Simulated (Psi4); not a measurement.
Geometry relaxation, with input and output: AlHF (part 1 of 3)

The run: geometry relaxation of AlHF, multiplicity 2. Method and program: wB97X-D/def2-SVP, UKS (Psi4 1.11).

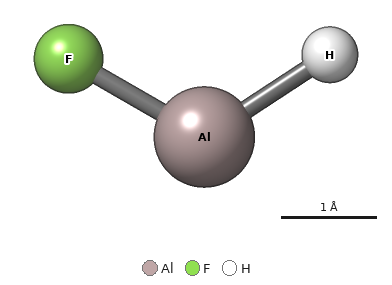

Figure 1. The structure as given in the input (ball-and-stick view, seen on its broad side). Sticks mark near contacts.

**Input file (job.py)**
```python
import psi4

psi4.set_memory('1600 MB')
psi4.set_num_threads(1)
psi4.core.set_output_file('run.log', False)

with open('alfh.xyz') as f:
    atoms = ''.join(f.readlines()[2:])
m = psi4.geometry('0 2\n' + atoms + 'symmetry c1')

psi4.set_options({
    'basis': 'def2-SVP',
    'reference': 'uks',
    'geom_maxiter': 50,
})

e_tot, wfn = psi4.optimize('wb97x-d', return_wfn=True)
print(f'wb97x-d energy: {e_tot:.10f} Eh')
print(m.to_string(dtype='xyz', units='Angstrom'))
```

**File alfh.xyz**
```
3
AlFH
Al    -0.411500     0.301600    -1.162100
F     -1.152700     1.713100    -0.697800
H     -0.499600    -0.078200    -2.693300
```

Run on 1 thread of Intel Xeon @ 2.50GHz (Skylake/Cascade Lake), 176 GiB of memory available, shared host.

Run as:
```bash
python job.py
```

**What the program printed**
```
gradient() will perform analytic gradient computation.

   => Loading Basis Set <=

    Name: DEF2-SVP
    Role: ORBITAL
    Keyword: BASIS

   => WB97X-D: Empirical Dispersion <=

    Chai and Head-Gordon Dispersion Correction

        s6 =       1.000000

         ---------------------------------------------------------
                                   SCF
                              UKS Reference
                        1 Threads,   1525 MiB Core
         ---------------------------------------------------------

  ==> Geometry <==

    Molecular point group: c1
    Full point group: Cs

    Geometry (in Angstrom), charge = 0, multiplicity = 2:

       Center              X                  Y                   Z               Mass
    ------------   -----------------  -----------------  -----------------  -----------------
         AL           0.637715109798     0.157265077071    -0.000000000000    26.981538530000
         F           -0.954465192003    -0.314164733776     0.000000000000    18.998403162730
         H            0.919583942290     1.711978250383     0.000000000000     1.007825032230

  Running in c1 symmetry.

  Rotational constants: A =      9.16179  B =      0.51412  C =      0.48681 [cm^-1]
  Rotational constants: A = 274663.59977  B =  15413.06767  C =  14594.10261 [MHz]
  Nuclear repulsion =   43.365477456995556

  Charge       = 0
  Multiplicity = 2
  Electrons    = 23
  Nalpha       = 12
  Nbeta        = 11

  ==> Algorithm <==

  SCF Algorithm Type is DF.
  DIIS enabled.
  MOM disabled.
  Fractional occupation disabled.
  Guess Type is SAD.
  Energy threshold   = 1.00e-08
  Density threshold  = 1.00e-08
  Integral threshold = 1.00e-12

  ==> Primary Basis <==

  Basis Set: DEF2-SVP
    Blend: DEF2-SVP
    Number of shells: 17
    Number of basis functions: 37
    Number of Cartesian functions: 39
    Spherical Harmonics?: true
    Max angular momentum: 2

  ==> DFT Potential <==

   => LibXC <=

    Version 7.1.2

   => Composite Functional: WB97X-D <=

    wB97X-D Hyb-GGA Exchange-Correlation Functional

    Deriv               =              1
    GGA                 =           TRUE
    Meta                =          FALSE

    Exchange Hybrid     =           TRUE
    MP2 Hybrid          =          FALSE

   => Exchange-Correlation Functionals <=

    1.0000   wB97X-D range-separated functional

   => Exact (HF) Exchange <=

    0.7780            HF,LR [omega = 0.2000]
    0.2220               HF

   => LibXC Density Thresholds  <==

    XC_HYB_GGA_XC_WB97X_D:  1.00E-14

   => Molecular Quadrature <=

    Radial Scheme          =       TREUTLER
    Pruning Scheme         =           NONE
    Nuclear Scheme         =       TREUTLER

    Blocking Scheme        =         OCTREE
    BS radius alpha        =              1
    Pruning alpha          =              1
    Radial Points          =             75
    Spherical Points       =            302
    Total Points           =          65672
    Total Blocks           =            552
    Max Points             =            255
    Max Functions          =             37
    Weights Tolerance      =       1.00E-15

   => Loading Basis Set <=

    Name: (DEF2-SVP AUX)
    Role: JKFIT
    Keyword: DF_BASIS_SCF

  ==> Integral Setup <==

  DFHelper Memory: AOs need 0.007 GiB; user supplied 1.057 GiB.
  SCF_SUBTYPE=INCORE selected. In-core MEM_DF algorithm will be used.
  Using in-core AOs.

  ==> MemDFJK: Density-Fitted J/K Matrices <==

    J tasked:                   Yes
    K tasked:                   Yes
    wK tasked:                  Yes
    Omega:                2.000E-01
    Memory [MiB]:              1082
    Algorithm:                 Core
    Schwarz Cutoff:           1E-12
    Mask sparsity (%):       0.1461
    Fitting Condition:        1E-10

   => Auxiliary Basis Set <=

  Basis Set: (DEF2-SVP AUX)
    Blend: DEF2-UNIVERSAL-JKFIT
    Number of shells: 69
    Number of basis functions: 223
    Number of Cartesian functions: 268
    Spherical Harmonics?: true
    Max angular momentum: 4

  Cached 100.0% of DFT collocation blocks in 0.060 [GiB].

  Minimum eigenvalue in the overlap matrix is 3.8829731520E-02.
  Reciprocal condition number of the overlap matrix is 1.1997173201E-02.
    Using symmetric orthogonalization.

  ==> Pre-Iterations <==

  SCF Guess: Superposition of Atomic Densities via on-the-fly atomic UHF (no occupation information).

   -------------------------
    Irrep   Nso     Nmo
   -------------------------
     A         37      37
   -------------------------
    Total      37      37
   -------------------------

  ==> Iterations <==

                           Total Energy        Delta E     RMS |[F,P]|

   @DF-UKS iter SAD:  -342.00522997424821   -3.42005e+02   0.00000e+00
   @DF-UKS iter   1:  -342.61898835346938   -6.13758e-01   1.20613e-02 ADIIS/DIIS
   @DF-UKS iter   2:  -342.57903939247296    3.99490e-02   1.62274e-02 ADIIS/DIIS
   @DF-UKS iter   3:  -342.69181456825862   -1.12775e-01   3.46032e-04 ADIIS/DIIS
   @DF-UKS iter   4:  -342.69206417586247   -2.49608e-04   1.37727e-04 ADIIS/DIIS
   @DF-UKS iter   5:  -342.69212281713914   -5.86413e-05   4.84123e-05 DIIS
   @DF-UKS iter   6:  -342.69213240333562   -9.58620e-06   1.59476e-05 DIIS
   @DF-UKS iter   7:  -342.69213357280449   -1.16947e-06   3.80288e-06 DIIS
   @DF-UKS iter   8:  -342.69213361913870   -4.63342e-08   8.87409e-07 DIIS
   @DF-UKS iter   9:  -342.69213362268329   -3.54459e-09   2.51663e-07 DIIS
   @DF-UKS iter  10:  -342.69213362301667   -3.33387e-10   6.49681e-08 DIIS
   @DF-UKS iter  11:  -342.69213362303680   -2.01226e-11   1.46044e-08 DIIS
   @DF-UKS iter  12:  -342.69213362303742   -6.25278e-13   2.97281e-09 DIIS
  Energy and wave function converged.

  ==> Post-Iterations <==

   Electrons on quadrature grid:
      Nalpha   =   11.9999954933 ; deviation = -4.507e-06
      Nbeta    =   10.9999962633 ; deviation = -3.737e-06
      Ntotal   =   22.9999917566 ; deviation = -8.243e-06

   @Spin Contamination Metric:   2.623509021E-03
   @S^2 Expected:                7.500000000E-01
   @S^2 Observed:                7.526235090E-01
   @S   Expected:                5.000000000E-01
   @S   Observed:                5.000000000E-01

    Orbital Energies [Eh]
    ---------------------

    Alpha Occupied:

       1A    -56.203110     2A    -24.770195     3A     -4.277298
       4A     -2.821652     5A     -2.818348     6A     -2.815495
       7A     -1.216337     8A     -0.548275     9A     -0.492719
      10A     -0.487584    11A     -0.453876    12A     -0.282809

    Alpha Virtual:

      13A      0.007025    14A      0.095179    15A      0.149298
      16A      0.179603    17A      0.355136    18A      0.380645
      19A      0.441354    20A      0.475073    21A      0.506551
      22A      0.543174    23A      0.557759    24A      0.750822
      25A      0.903617    26A      1.347872    27A      1.353016
      28A      1.356012    29A      1.612707    30A      1.648725
      31A      1.803549    32A      2.112326    33A      3.188450
      34A      3.191048    35A      3.250156    36A      3.264620
      37A      3.549273

    Beta Occupied:

       1A    -56.200532     2A    -24.768493     3A     -4.274194
       4A     -2.819533     5A     -2.814288     6A     -2.811703
       7A     -1.212123     8A     -0.538975     9A     -0.486076
      10A     -0.483815    11A     -0.428965

    Beta Virtual:

      12A     -0.050861    13A      0.017683    14A      0.102165
      15A      0.160111    16A      0.191768    17A      0.381782
      18A      0.395187    19A      0.457292    20A      0.501650
      21A      0.537848    22A      0.561994    23A      0.579889
      24A      0.770921    25A      0.921669    26A      1.349938
      27A      1.354563    28A      1.362308    29A      1.636152
      30A      1.671221    31A      1.807397    32A      2.133133
      33A      3.190722    34A      3.193189    35A      3.252488
      36A      3.269414    37A      3.553526

    Final Occupation by Irrep:
              A
    DOCC [    11 ]
    SOCC [     1 ]
    NA   [    12 ]
    NB   [    11 ]

  @DF-UKS Final Energy:  -342.69213362303742

   => Energetics <=

    Nuclear Repulsion Energy =             43.3654774569955563
    One-Electron Energy =                -563.5622618692007109
    Two-Electron Energy =                 198.6763883728850146
    DFT Exchange-Correlation Energy =     -21.1715462962712273
    Empirical Dispersion Energy =          -0.0001912874460753
    VV10 Nonlocal Energy =                  0.0000000000000000
    Total Energy =                       -342.6921336230374209

  UHF NO Occupations:
  HONO-2 :   10  A 1.9999093
  HONO-1 :   11  A 1.9988209
  HONO-0 :   12  A 1.0000000
  LUNO+0 :   13  A 0.0011791
  LUNO+1 :   14  A 0.0000907
  LUNO+2 :   15  A 0.0000389
  LUNO+3 :   16  A 0.0000015

Computation Completed

Properties will be evaluated at   0.000000,   0.000000,   0.000000 [a0]

Properties computed using the SCF density matrix

 Multipole Moments:

 ------------------------------------------------------------------------------------
     Multipole            Electronic (a.u.)      Nuclear  (a.u.)        Total (a.u.)
 ------------------------------------------------------------------------------------

 L = 1.  Multiply by 2.5417464519 to convert [e a0] to [Debye]
 Dipole X            :         -0.5694929            1.1710513            0.6015584
 Dipole Y            :         -1.7377083            1.7554453            0.0177370
 Dipole Z            :          0.0000000            0.0000000            0.0000000
 Magnitude           :                                                    0.6018198

 ------------------------------------------------------------------------------------

	total time  =          4 seconds =       0.07 minutes

         ------------------------------------------------------------
                                   SCF GRAD
         ------------------------------------------------------------

  ==> Geometry <==

    Molecular point group: c1
    Full point group: Cs

    Geometry (in Angstrom), charge = 0, multiplicity = 2:

       Center              X                  Y                   Z               Mass
    ------------   -----------------  -----------------  -----------------  -----------------
         AL           0.637715109798     0.157265077071    -0.000000000000    26.981538530000
         F           -0.954465192003    -0.314164733776     0.000000000000    18.998403162730
         H            0.919583942290     1.711978250383     0.000000000000     1.007825032230

  Nuclear repulsion =   43.365477456995556

  ==> Basis Set <==

  Basis Set: DEF2-SVP
    Blend: DEF2-SVP
    Number of shells: 17
    Number of basis functions: 37
    Number of Cartesian functions: 39
    Spherical Harmonics?: true
    Max angular momentum: 2

  ==> DFJKGrad: Density-Fitted SCF Gradients <==

    Gradient:                    1
    J tasked:                  Yes
    K tasked:                  Yes
    wK tasked:                 Yes
    Omega:               2.000E-01
    Integrals threads:           1
    Memory [MiB]:             1144
    Schwarz Cutoff:          1E-12
    Fitting Condition:       1E-10

   => Auxiliary Basis Set <=

  Basis Set: (DEF2-SVP AUX)
    Blend: DEF2-UNIVERSAL-JKFIT
    Number of shells: 69
    Number of basis functions: 223
    Number of Cartesian functions: 268
    Spherical Harmonics?: true
    Max angular momentum: 4

   => Molecular Quadrature <=

    Radial Scheme          =       TREUTLER
    Pruning Scheme         =           NONE
    Nuclear Scheme         =       TREUTLER

    Blocking Scheme        =         OCTREE
    BS radius alpha        =              1
    Pruning alpha          =              1
    Radial Points          =             75
    Spherical Points       =            302
    Total Points           =          65672
    Total Blocks           =            552
    Max Points             =            255
    Max Functions          =             37
    Weights Tolerance      =       1.00E-15

  -Total Gradient:
     Atom            X                  Y                   Z
    ------   -----------------  -----------------  -----------------
       1       -0.005769994516     0.005786636713    -0.000000000000
       2        0.006840521314     0.001673436240    -0.000000000000
       3       -0.000820729032    -0.007302615325     0.000000000000

	total time  =          0 seconds =       0.00 minutes

    			-----------------------------------------

    			 OPTKING 3.0: for geometry optimizations

    			        with contributions from

    			-----------------------------------------

	                            ===> Fragment 1 <==

	 Z (Atomic Numbers)          Masses                          Geom
	      13.000000            26.981539          1.20510690  0.29718792 -0.00000000
	       9.000000            18.998403         -1.80367781 -0.59368531  0.00000000
	       1.000000             1.007825          1.73776180  3.23517003  0.00000000

	 - Coordinate -           - BOHR/RAD -       - ANG/DEG -
	 R(1,2)           =         3.137904           1.660507
	 R(1,3)           =         2.985877           1.580058
	 B(2,1,3)         =         2.038014         116.769613

	        --- Internal Coordinate Step in ANG or DEG, aJ/ANG or AJ/DEG ---
	-------------------------------------------------------------------------------
	           Coordinate      Previous         Force          Change          New
	           ----------      --------        ------          ------        ------
	               R(1,2)       1.66051        0.05723        0.00893       1.66944
	               R(1,3)       1.58006        0.06089        0.02827       1.60833
	             B(2,1,3)     116.76961       -0.00009       -0.43000     116.33961
	-------------------------------------------------------------------------------

	                                 ==> Convergence Check <==

	Measures of convergence in internal coordinates in au.

	Criteria marked as inactive (o), active & met (*), and active & unmet ( ).

	----------------------------------------------------------------------------------------------~
	   Step    Total Energy     Delta E     Max Force     RMS Force      Max Disp      RMS Disp   ~
	----------------------------------------------------------------------------------------------~
	  Convergence Criteria     1.00e-06 *    3.00e-04 *             o    1.20e-03 *             o~
	----------------------------------------------------------------------------------------------~
	     1    -342.69213362   -3.43e+02      7.39e-03      5.90e-03 o    5.34e-02      3.26e-02 o  ~
	----------------------------------------------------------------------------------------------

Next Geometry in Ang
	Fragment 1 (Ang)

	   Al   0.6406665967   0.1455428118  -0.0000000000
	    F  -0.9628377804  -0.3190049835   0.0000000000
	    H   0.9250050437   1.7285407654   0.0000000000

    Structure for next step:
    Molecular point group: c1
    Full point group: Cs

    Geometry (in Angstrom), charge = 0, multiplicity = 2:

    AL           0.642240764526     0.153875824373    -0.000000000000
    F           -0.961263612572    -0.310671970946     0.000000000000
    H            0.926579211504     1.736873777932     0.000000000000

gradient() will perform analytic gradient computation.

  ==> Geometry <==

    Molecular point group: c1
    Full point group: Cs

    Geometry (in Angstrom), charge = 0, multiplicity = 2:

       Center              X                  Y                   Z               Mass
    ------------   -----------------  -----------------  -----------------  -----------------
         AL           0.642240764526     0.153875824373    -0.000000000000    26.981538530000
         F           -0.961263612572    -0.310671970946     0.000000000000    18.998403162730
         H            0.926579211504     1.736873777932     0.000000000000     1.007825032230

  Running in c1 symmetry.

  Rotational constants: A =      8.77609  B =      0.50866  C =      0.48079 [cm^-1]
  Rotational constants: A = 263100.49354  B =  15249.13343  C =  14413.72340 [MHz]
  Nuclear repulsion =   43.073882286354291

  Charge       = 0
  Multiplicity = 2
  Electrons    = 23
  Nalpha       = 12
  Nbeta        = 11

  ==> Algorithm <==

  SCF Algorithm Type is DF.
  DIIS enabled.
  MOM disabled.
  Fractional occupation disabled.
  Guess Type is READ.
  Energy threshold   = 1.00e-08
  Density threshold  = 1.00e-08
  Integral threshold = 1.00e-12

   => Molecular Quadrature <=

    Radial Scheme          =       TREUTLER
    Pruning Scheme         =           NONE
    Nuclear Scheme         =       TREUTLER

    Blocking Scheme        =         OCTREE
    BS radius alpha        =              1
    Pruning alpha          =              1
    Radial Points          =             75
    Spherical Points       =            302
    Total Points           =          65674
    Total Blocks           =            553
    Max Points             =            255
    Max Functions          =             37
    Weights Tolerance      =       1.00E-15

   => Loading Basis Set <=

    Name: DEF2-SVP
    Role: ORBITAL
    Keyword: BASIS

  Reading orbitals from file scr/run.default.4020817.180.npy, no projection.

   => Auxiliary Basis Set <=

  Basis Set: (DEF2-SVP AUX)
    Blend: DEF2-UNIVERSAL-JKFIT
    Number of shells: 69
    Number of basis functions: 223
    Number of Cartesian functions: 268
    Spherical Harmonics?: true
    Max angular momentum: 4

  Cached 100.0% of DFT collocation blocks in 0.060 [GiB].

  Minimum eigenvalue in the overlap matrix is 4.0191082362E-02.
  Reciprocal condition number of the overlap matrix is 1.2493263582E-02.
    Using symmetric orthogonalization.

  ==> Pre-Iterations <==

  SCF Guess: Orbitals guess was supplied from a previous computation.
```

Run time: the Psi4 run behind this (3 atoms in its input) took 15 s of wall time on one thread of Intel Xeon Platinum 8259CL (Skylake/Cascade Lake). The machine was shared, so the time is rough.
